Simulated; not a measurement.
# The atoms of 62SiO₂–21B₂O₃–8Na₂O–8MgO (mol %) glass

A 62SiO₂–21B₂O₃–8Na₂O–8MgO (mol %) glass at 2.50 g/cm³. 80 atoms were held at 3000 K as a melt, then quenched to 300 K at 50 K/ps, with Guillot and Sator's pair potential (2007) with the boron terms of Wang and co-workers (2018). After that the atoms were relaxed with PBEsol in the fixed cell. The frame is the periodic cell; solids at its faces reach over the edge.

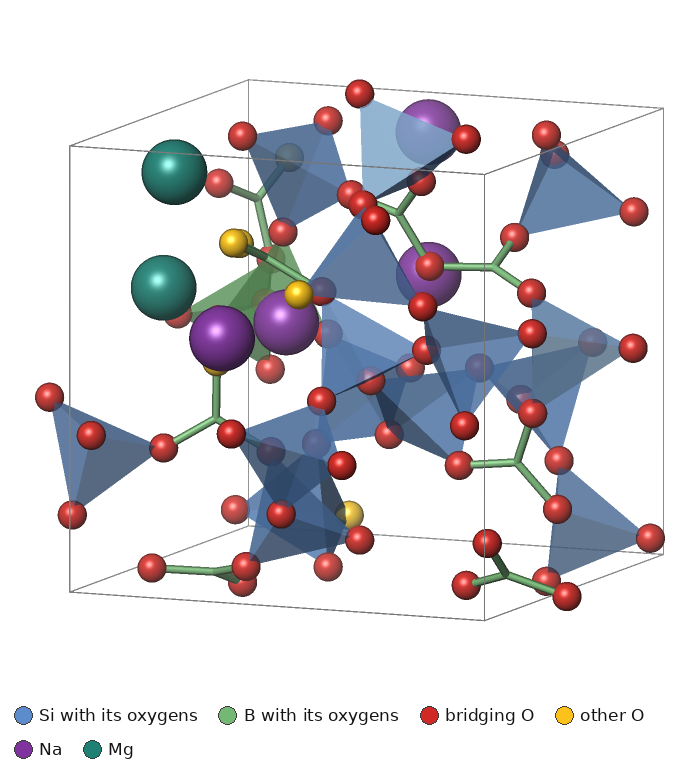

Each solid has a Si or B atom inside and that atom's oxygens at its corners; atoms with fewer than four oxygens are drawn with sticks. 43 of the 49 oxygens (red) bridge: they belong to two or more such atoms. The other 6 (yellow) don't. Neighbouring groups share one corner each, never an edge.

Values given without a source come from calculations.

The run (relaxation of atoms, PBEsol, Na4Mg2Si15B10O49, 80 atoms, k-mesh 1×1×1, cutoff 420 eV) took 95 s on 4 threads of Arm Neoverse V1, shared host.
